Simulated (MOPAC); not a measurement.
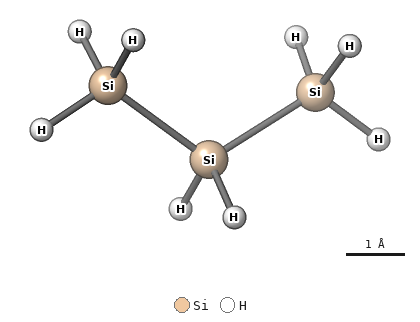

**Figure 1.** The starting structure (ball-and-stick view, seen at a tilt). Bond lengths as drawn: H–Si 1.44 to 1.49 Å and Si–Si 2.30 to 2.32 Å.

**Si₃H₈: geometry relaxation (part 1 of 3)**

Si₃H₈, computed with PM6-D3H4, closed shell, dispersion D3H4 (MOPAC 23.2.5).

The atoms were displaced at random from an optimised geometry.

Log:
```
MOPAC v23.2.5
PM6-D3H4 CALCULATION RESULTS

 *  PM6-D3H4   - CORRECT DISPERSION AND HYDROGEN BOND TERMS USING THE D3H4 METHOD
 *  EF         - USE EF ROUTINE FOR MINIMUM SEARCH
 *  THREADS=1  - MULTI-THREADING NOT USED
 *  CYCLES=    - DO A MAXIMUM OF 300 STEPS
 *  GNORM      - EXIT WHEN GRADIENT NORM DROPS BELOW 0.050
 *  AUX        - OUTPUT AUXILIARY INFORMATION
 *  GRADIENTS  - ALL GRADIENTS TO BE PRINTED
 *  DISP       - PRINT DISPERSION AND HYDROGEN BOND ENERGIES
 *  BONDS      - FINAL BOND-ORDER MATRIX TO BE PRINTED
PM6-D3H4 DISP GNORM=0.05 BONDS GRADIENTS EF CYCLES=300 AUX(PRECISION=6) THREADS=1
 H8Si3

   ATOM   CHEMICAL          X               Y               Z
  NUMBER   SYMBOL      (ANGSTROMS)     (ANGSTROMS)     (ANGSTROMS)

     1      Si         -1.33822100  *   1.37760600  *  -0.56278400  *
     2      Si         -0.44211300  *  -0.73586700  *  -0.26119400  *
     3      Si          1.62806600  *  -0.81769400  *   0.73835000  *
     4       H         -2.64316300  *   1.39201800  *  -1.20476200  *
     5       H         -0.47169600  *   2.22079300  *  -1.37043900  *
     6       H         -1.49064200  *   2.03766400  *   0.70740100  *
     7       H         -0.35680600  *  -1.42627200  *  -1.57855100  *
     8       H         -1.36697600  *  -1.61149500  *   0.49908900  *
     9       H          1.60136100  *  -0.22743000  *   2.08873200  *
    10       H          2.63702000  *  -0.04702700  *  -0.00473800  *
    11       H          2.21531500  *  -2.15864900  *   0.89031500  *

          CARTESIAN COORDINATES

    NO.       ATOM           X           Y           Z

     1        Si         -1.3382      1.3776     -0.5628
     2        Si         -0.4421     -0.7359     -0.2612
     3        Si          1.6281     -0.8177      0.7384
     4         H         -2.6432      1.3920     -1.2048
     5         H         -0.4717      2.2208     -1.3704
     6         H         -1.4906      2.0377      0.7074
     7         H         -0.3568     -1.4263     -1.5786
     8         H         -1.3670     -1.6115      0.4991
     9         H          1.6014     -0.2274      2.0887
    10         H          2.6370     -0.0470     -0.0047
    11         H          2.2153     -2.1586      0.8903

           Empirical Formula: H8 Si3  =    11 atoms

      MOLECULAR POINT GROUP   :   C2v

      RHF CALCULATION, NO. OF DOUBLY OCCUPIED LEVELS = 10

          Geometry optimization using EF

          DIAGONAL MATRIX USED AS START HESSIAN
```

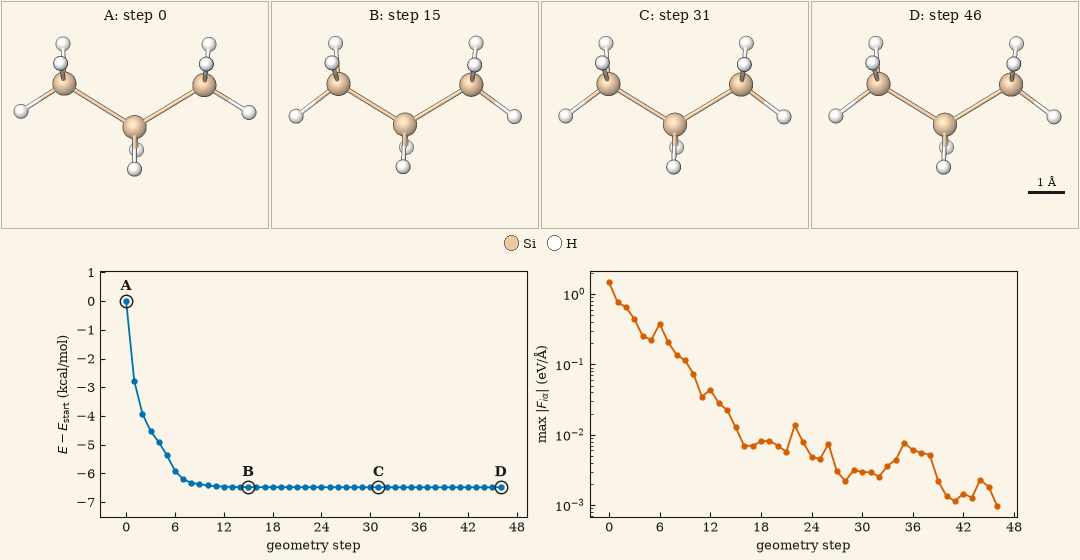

**Figure 2.** Frames of the relaxation (ball-and-stick view, seen at a tilt) above the curves, on which the letters mark them (steps are counted from 0).

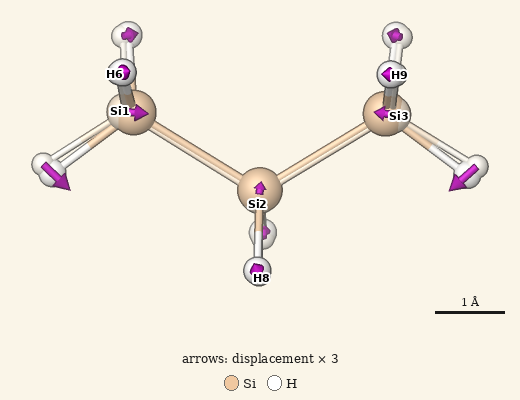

**Figure 3.** Start (faint) and end (solid) with the displacements as pink arrows, magnified 3 times (ball-and-stick view, seen at a tilt). The two geometries are laid on each other by the best rigid fit. The largest moves after the best rigid fit, 0.19 Å, are those of H4 and H11. Largest moves by element: H 0.19 Å, Si 0.12 Å. Among the contacts that change: Si1–Si2 2.315 → 2.186 Å, Si2–Si3 2.300 → 2.186 Å, Si1–H6 1.440 → 1.509 Å, Si1–H4 1.454 → 1.511 Å. Among the angles that change: Si2–Si3–H11 115.9° → 110.4°, Si2–Si1–H4 114.4° → 110.3°, H7–Si2–H8 102.4° → 105.0°. After 46 geometry steps the energy has fallen by 6.48 kcal/mol. The largest force component goes from 1.5 to 0.00098 eV/Å. (Atoms are counted from 1 in the order of the input.)

```
 CYCLE:     1 TIME:   0.016 TIME LEFT:  2.00D  GRAD.:    72.090 HEAT:  28.23550
 CYCLE:     2 TIME:   0.000 TIME LEFT:  2.00D  GRAD.:    46.599 HEAT:  25.45378
 CYCLE:     3 TIME:   0.008 TIME LEFT:  2.00D  GRAD.:    32.357 HEAT:  24.31232
 CYCLE:     4 TIME:   0.000 TIME LEFT:  2.00D  GRAD.:    20.922 HEAT:  23.71393
 CYCLE:     5 TIME:   0.008 TIME LEFT:  2.00D  GRAD.:    13.065 HEAT:  23.32966
 CYCLE:     6 TIME:   0.008 TIME LEFT:  2.00D  GRAD.:    12.916 HEAT:  22.87161
 CYCLE:     7 TIME:   0.000 TIME LEFT:  2.00D  GRAD.:    18.977 HEAT:  22.32916
 CYCLE:     8 TIME:   0.008 TIME LEFT:  2.00D  GRAD.:    12.310 HEAT:  22.03519
 CYCLE:     9 TIME:   0.000 TIME LEFT:  2.00D  GRAD.:     6.740 HEAT:  21.90959
 CYCLE:    10 TIME:   0.008 TIME LEFT:  2.00D  GRAD.:     6.483 HEAT:  21.86100
 CYCLE:    11 TIME:   0.000 TIME LEFT:  2.00D  GRAD.:     4.100 HEAT:  21.82135
 CYCLE:    12 TIME:   0.008 TIME LEFT:  2.00D  GRAD.:     2.247 HEAT:  21.78858
 CYCLE:    13 TIME:   0.000 TIME LEFT:  2.00D  GRAD.:     1.884 HEAT:  21.77880
 CYCLE:    14 TIME:   0.008 TIME LEFT:  2.00D  GRAD.:     1.439 HEAT:  21.76733
 CYCLE:    15 TIME:   0.008 TIME LEFT:  2.00D  GRAD.:     1.062 HEAT:  21.76235
 CYCLE:    16 TIME:   0.000 TIME LEFT:  2.00D  GRAD.:     0.613 HEAT:  21.76045
 CYCLE:    17 TIME:   0.008 TIME LEFT:  2.00D  GRAD.:     0.439 HEAT:  21.75989
 CYCLE:    18 TIME:   0.000 TIME LEFT:  2.00D  GRAD.:     0.400 HEAT:  21.75948
 CYCLE:    19 TIME:   0.008 TIME LEFT:  2.00D  GRAD.:     0.424 HEAT:  21.75903
 CYCLE:    20 TIME:   0.000 TIME LEFT:  2.00D  GRAD.:     0.412 HEAT:  21.75866
 CYCLE:    21 TIME:   0.008 TIME LEFT:  2.00D  GRAD.:     0.388 HEAT:  21.75827
 CYCLE:    22 TIME:   0.008 TIME LEFT:  2.00D  GRAD.:     0.369 HEAT:  21.75799
 CYCLE:    23 TIME:   0.000 TIME LEFT:  2.00D  GRAD.:     0.585 HEAT:  21.75718
 CYCLE:    24 TIME:   0.008 TIME LEFT:  2.00D  GRAD.:     0.356 HEAT:  21.75687
 CYCLE:    25 TIME:   0.000 TIME LEFT:  2.00D  GRAD.:     0.244 HEAT:  21.75665
 CYCLE:    26 TIME:   0.008 TIME LEFT:  2.00D  GRAD.:     0.226 HEAT:  21.75656
 CYCLE:    27 TIME:   0.000 TIME LEFT:  2.00D  GRAD.:     0.373 HEAT:  21.75653
 CYCLE:    28 TIME:   0.008 TIME LEFT:  2.00D  GRAD.:     0.197 HEAT:  21.75598
 CYCLE:    29 TIME:   0.008 TIME LEFT:  2.00D  GRAD.:     0.145 HEAT:  21.75583
 CYCLE:    30 TIME:   0.000 TIME LEFT:  2.00D  GRAD.:     0.160 HEAT:  21.75571
 CYCLE:    31 TIME:   0.008 TIME LEFT:  2.00D  GRAD.:     0.157 HEAT:  21.75565
 CYCLE:    32 TIME:   0.000 TIME LEFT:  2.00D  GRAD.:     0.193 HEAT:  21.75553
 CYCLE:    33 TIME:   0.008 TIME LEFT:  2.00D  GRAD.:     0.154 HEAT:  21.75544
 CYCLE:    34 TIME:   0.000 TIME LEFT:  2.00D  GRAD.:     0.138 HEAT:  21.75533
 CYCLE:    35 TIME:   0.008 TIME LEFT:  2.00D  GRAD.:     0.162 HEAT:  21.75527
 CYCLE:    36 TIME:   0.008 TIME LEFT:  2.00D  GRAD.:     0.389 HEAT:  21.75503
 CYCLE:    37 TIME:   0.000 TIME LEFT:  2.00D  GRAD.:     0.313 HEAT:  21.75486
 CYCLE:    38 TIME:   0.008 TIME LEFT:  2.00D  GRAD.:     0.252 HEAT:  21.75463
 CYCLE:    39 TIME:   0.000 TIME LEFT:  2.00D  GRAD.:     0.218 HEAT:  21.75454
 CYCLE:    40 TIME:   0.008 TIME LEFT:  2.00D  GRAD.:     0.133 HEAT:  21.75442
 CYCLE:    41 TIME:   0.000 TIME LEFT:  2.00D  GRAD.:     0.089 HEAT:  21.75436
 CYCLE:    42 TIME:   0.008 TIME LEFT:  2.00D  GRAD.:     0.076 HEAT:  21.75435
 CYCLE:    43 TIME:   0.008 TIME LEFT:  2.00D  GRAD.:     0.071 HEAT:  21.75433
 CYCLE:    44 TIME:   0.000 TIME LEFT:  2.00D  GRAD.:     0.070 HEAT:  21.75432
 CYCLE:    45 TIME:   0.008 TIME LEFT:  2.00D  GRAD.:     0.113 HEAT:  21.75430
 CYCLE:    46 TIME:   0.000 TIME LEFT:  2.00D  GRAD.:     0.089 HEAT:  21.75428
 CYCLE:    47 TIME:   0.008 TIME LEFT:  2.00D  GRAD.:     0.046 HEAT:  21.75420

     GRADIENT =  0.04558 IS LESS THAN CUTOFF =  0.05000

 -------------------------------------------------------------------------------
 PM6-D3H4 DISP GNORM=0.05 BONDS GRADIENTS EF CYCLES=300 AUX(PRECISION=6) THREADS=1
 H8Si3

     GEOMETRY OPTIMISED USING EIGENVECTOR FOLLOWING (EF).
     SCF FIELD WAS ACHIEVED

                              PM6-D3H4 CALCULATION

          FINAL HEAT OF FORMATION =         21.75420 KCAL/MOL =      91.01956 KJ/MOL

          TOTAL ENERGY            =      -7529.19986 KCAL/MOL = ELECTRONIC ENERGY + CORE-CORE REPULSION
          ENERGY OF ATOMS         =       7550.85411 KCAL/MOL
                              SUM =         21.65425 KCAL/MOL
          DISPERSION ENERGY       =         -0.55379 KCAL/MOL
          H - H CORRECTION ENERGY =          0.65374 KCAL/MOL
                              SUM =         21.75420 KCAL/MOL = FINAL HEAT OF FORMATION

          TOTAL ENERGY            =       -326.49701 EV
          ELECTRONIC ENERGY       =      -1065.73946 EV
          CORE-CORE REPULSION     =        739.24245 EV
          COSMO AREA              =        149.46 SQUARE ANGSTROMS
          COSMO VOLUME            =        148.82 CUBIC ANGSTROMS

          GRADIENT NORM           =          0.04558          =       0.01374 PER ATOM
          IONIZATION POTENTIAL    =          8.816406 EV
          HOMO LUMO ENERGIES (EV) =         -8.816 -0.904
          NO. OF FILLED LEVELS    =         10
          MOLECULAR WEIGHT        =         92.3197         POINT GROUP:  C2v

          MOLECULAR DIMENSIONS (Angstroms)

            Atom       Atom       Distance
            H    11    H     4     6.09901
            H     8    H     5     3.84294
            H     9    H     7     3.76607

          SCF CALCULATIONS        =         48

          WALL-CLOCK TIME         =      0.234 SECONDS
          COMPUTATION TIME        =      0.179 SECONDS

       FINAL  POINT  AND  DERIVATIVES

   PARAMETER     ATOM    TYPE            VALUE        GRADIENT
      1          1 Si    CARTESIAN X    -1.265103      0.003612  KCAL/ANGSTROM
      2          1 Si    CARTESIAN Y     1.300711     -0.000658  KCAL/ANGSTROM
      3          1 Si    CARTESIAN Z    -0.524843      0.003243  KCAL/ANGSTROM
      4          2 Si    CARTESIAN X    -0.409687     -0.013325  KCAL/ANGSTROM
      5          2 Si    CARTESIAN Y    -0.692836      0.000662  KCAL/ANGSTROM
      6          2 Si    CARTESIAN Z    -0.256351     -0.004672  KCAL/ANGSTROM
      7          3 Si    CARTESIAN X     1.552047     -0.013155  KCAL/ANGSTROM
      8          3 Si    CARTESIAN Y    -0.766282      0.009118  KCAL/ANGSTROM
      9          3 Si    CARTESIAN Z     0.705487      0.006001  KCAL/ANGSTROM
     10          4  H    CARTESIAN X    -2.616006      0.000818  KCAL/ANGSTROM
     11          4  H    CARTESIAN Y     1.206669      0.000063  KCAL/ANGSTROM
     12          4  H    CARTESIAN Z    -1.194219      0.002645  KCAL/ANGSTROM
     13          5  H    CARTESIAN X    -0.396246      0.013498  KCAL/ANGSTROM
     14          5  H    CARTESIAN Y     2.178696     -0.022551  KCAL/ANGSTROM
     15          5  H    CARTESIAN Z    -1.392136      0.003113  KCAL/ANGSTROM
     16          6  H    CARTESIAN X    -1.465315      0.000425  KCAL/ANGSTROM
     17          6  H    CARTESIAN Y     2.018964      0.001021  KCAL/ANGSTROM
     18          6  H    CARTESIAN Z     0.787330      0.000639  KCAL/ANGSTROM
     19          7  H    CARTESIAN X    -0.317577     -0.014401  KCAL/ANGSTROM
     20          7  H    CARTESIAN Y    -1.375495      0.001813  KCAL/ANGSTROM
     21          7  H    CARTESIAN Z    -1.619611     -0.006380  KCAL/ANGSTROM
     22          8  H    CARTESIAN X    -1.386902     -0.001847  KCAL/ANGSTROM
     23          8  H    CARTESIAN Y    -1.547934     -0.006441  KCAL/ANGSTROM
     24          8  H    CARTESIAN Z     0.547697     -0.009948  KCAL/ANGSTROM
     25          9  H    CARTESIAN X     1.525134      0.009318  KCAL/ANGSTROM
     26          9  H    CARTESIAN Y    -0.189317      0.004139  KCAL/ANGSTROM
     27          9  H    CARTESIAN Z     2.099870      0.000681  KCAL/ANGSTROM
     28         10  H    CARTESIAN X     2.598178      0.004463  KCAL/ANGSTROM
     29         10  H    CARTESIAN Y    -0.009125      0.010580  KCAL/ANGSTROM
     30         10  H    CARTESIAN Z    -0.075719      0.009114  KCAL/ANGSTROM
     31         11  H    CARTESIAN X     2.027295      0.010594  KCAL/ANGSTROM
     32         11  H    CARTESIAN Y    -2.195489      0.002255  KCAL/ANGSTROM
     33         11  H    CARTESIAN Z     0.821462     -0.004437  KCAL/ANGSTROM

   ATOM   CHEMICAL          X               Y               Z
  NUMBER   SYMBOL      (ANGSTROMS)     (ANGSTROMS)     (ANGSTROMS)

     1      Si         -1.26510299  *   1.30071088  *  -0.52484267  *
     2      Si         -0.40968732  *  -0.69283554  *  -0.25635108  *
     3      Si          1.55204676  *  -0.76628235  *   0.70548745  *
     4       H         -2.61600630  *   1.20666920  *  -1.19421926  *
     5       H         -0.39624623  *   2.17869646  *  -1.39213603  *
     6       H         -1.46531549  *   2.01896403  *   0.78732962  *
     7       H         -0.31757694  *  -1.37549506  *  -1.61961136  *
     8       H         -1.38690156  *  -1.54793362  *   0.54769680  *
     9       H          1.52513374  *  -0.18931651  *   2.09986974  *
    10       H          2.59817764  *  -0.00912494  *  -0.07571925  *
    11       H          2.02729545  *  -2.19548934  *   0.82146244  *

                             CARTESIAN COORDINATES

   1   Si       -1.265102986     1.300710884    -0.524842666
   2   Si       -0.409687318    -0.692835538    -0.256351084
   3   Si        1.552046762    -0.766282346     0.705487447
   4    H       -2.616006297     1.206669202    -1.194219257
   5    H       -0.396246227     2.178696461    -1.392136029
   6    H       -1.465315494     2.018964034     0.787329621
   7    H       -0.317576937    -1.375495058    -1.619611364
   8    H       -1.386901557    -1.547933621     0.547696799
   9    H        1.525133739    -0.189316510     2.099869737
  10    H        2.598177637    -0.009124937    -0.075719253
  11    H        2.027295453    -2.195489340     0.821462436

           Empirical Formula: H8 Si3  =    11 atoms

      MOLECULAR POINT GROUP   :   C2v

                  EIGENVALUES
 -21.79507 -19.56970 -17.25984 -12.80386 -12.17469 -11.76434 -11.73379 -11.22601
  -9.93649  -8.81641  -0.90354  -0.62933  -0.44141  -0.23896  -0.03943   0.43049
   0.77931   0.99202   1.02963   1.38486   1.44896   1.75094   1.86334   2.09285
   2.56571   2.59547   2.70936   3.34725   3.51072   3.81988   4.17133   4.29951
   4.35114   4.40303   4.43117

              NET ATOMIC CHARGES AND DIPOLE CONTRIBUTIONS

  ATOM NO.   TYPE          CHARGE      No. of ELECS.   s-Pop       p-Pop       d-Pop
    1         Si           0.018265        3.9817     1.25239     2.32521     0.40414
    2         Si           0.018536        3.9815     1.26129     2.39469     0.32549
    3         Si           0.018157        3.9818     1.25244     2.32533     0.40407
    4          H          -0.004484        1.0045     1.00448
    5          H          -0.010948        1.0109     1.01095
    6          H          -0.011076        1.0111     1.01108
    7          H          -0.000906        1.0009     1.00091
    8          H          -0.001079        1.0011     1.00108
    9          H          -0.010993        1.0110     1.01099
   10          H          -0.010988        1.0110     1.01099
   11          H          -0.004484        1.0045     1.00448
 DIPOLE           X         Y         Z       TOTAL
 POINT-CHG.    -0.110    -0.191    -0.071     0.231
 HYBRID        -0.000     0.001     0.003     0.003
 SUM           -0.110    -0.190    -0.067     0.229

          ATOMIC ORBITAL ELECTRON POPULATIONS

     Atom    s        px        py        pz      x^2-y^2     xz        z^2       yz        xy
    1 Si   1.25239   0.77266   0.78588   0.76667   0.07721   0.09682   0.06622   0.09748   0.06640
    2 Si   1.26129   0.78331   0.81941   0.79196   0.05208   0.06608   0.06954   0.07833   0.05945
    3 Si   1.25244   0.78762   0.76696   0.77075   0.08919   0.07329   0.09995   0.06867   0.07296
    4  H   1.00448
    5  H   1.01095
    6  H   1.01108
    7  H   1.00091
    8  H   1.00108
    9  H   1.01099
   10  H   1.01099
   11  H   1.00448

          BONDING CONTRIBUTION OF EACH M.O.

  1.6036  1.7175  1.8112  2.0925  2.0848  2.0791  2.0724  2.0793  2.0914  2.2240
 -1.0455 -1.1699 -0.3569 -0.8797 -0.2222 -0.3042 -0.2675 -0.3228 -0.3543 -0.0906
 -0.1854 -0.1969 -0.9347 -0.2827 -0.4256 -0.1291 -1.1214 -1.8034 -1.1766 -1.1330
 -1.3230 -1.5343 -1.4984 -1.5109 -1.5868

            (VALENCIES)   BOND ORDERS

     1 Si     (3.953)     2 Si 0.971     5  H 0.970     6  H 0.970     4  H 0.967     3 Si 0.041     7  H 0.012
                          8  H 0.012

     2 Si     (3.949)     1 Si 0.971     3 Si 0.971     7  H 0.964     8  H 0.964     5  H 0.014    10  H 0.014
                          9  H 0.014     6  H 0.014     4  H 0.013    11  H 0.013

     3 Si     (3.953)     2 Si 0.971     9  H 0.970    10  H 0.970    11  H 0.967     1 Si 0.041     7  H 0.012
                          8  H 0.012

     4  H     (1.000)     1 Si 0.967     2 Si 0.013

     5  H     (1.000)     1 Si 0.970     2 Si 0.014

     6  H     (1.000)     1 Si 0.970     2 Si 0.014

     7  H     (1.000)     2 Si 0.964     1 Si 0.012     3 Si 0.012

     8  H     (1.000)     2 Si 0.964     3 Si 0.012     1 Si 0.012

     9  H     (1.000)     3 Si 0.970     2 Si 0.014

    10  H     (1.000)     3 Si 0.970     2 Si 0.014

    11  H     (1.000)     3 Si 0.967     2 Si 0.013

 *                    *
 * JOB ENDED NORMALLY *
 *                    *

 TOTAL JOB TIME:             0.23 SECONDS

 == MOPAC DONE ==
```

Trajectory as extended XYZ (Å, eV, eV/Å), 42 of the 47 frames kept, from step=0 to step=46:
```
11
Properties=species:S:1:pos:R:3:forces:R:3 step=0 energy=1.22441
Si   -1.3382    1.3776   -0.5628    0.6972  -1.4649   0.0926
Si   -0.4421   -0.7359   -0.2612    0.6654   0.9974   0.2234
Si    1.6281   -0.8177    0.7383   -0.9411   0.2439  -0.4192
H    -2.6432    1.3920   -1.2048   -0.7450  -0.1639  -0.3788
H    -0.4717    2.2208   -1.3704    0.5771   0.4034  -0.5019
H    -1.4906    2.0377    0.7074   -0.1124   0.4528   1.0078
H    -0.3568   -1.4263   -1.5786    0.0902  -0.1610  -0.5263
H    -1.3670   -1.6115    0.4991   -0.4251  -0.2537   0.4187
H     1.6014   -0.2274    2.0887   -0.1336   0.2084   0.5079
H     2.6370   -0.0470   -0.0047    0.3097   0.3515  -0.4121
H     2.2153   -2.1586    0.8903    0.0176  -0.6138  -0.0120
```
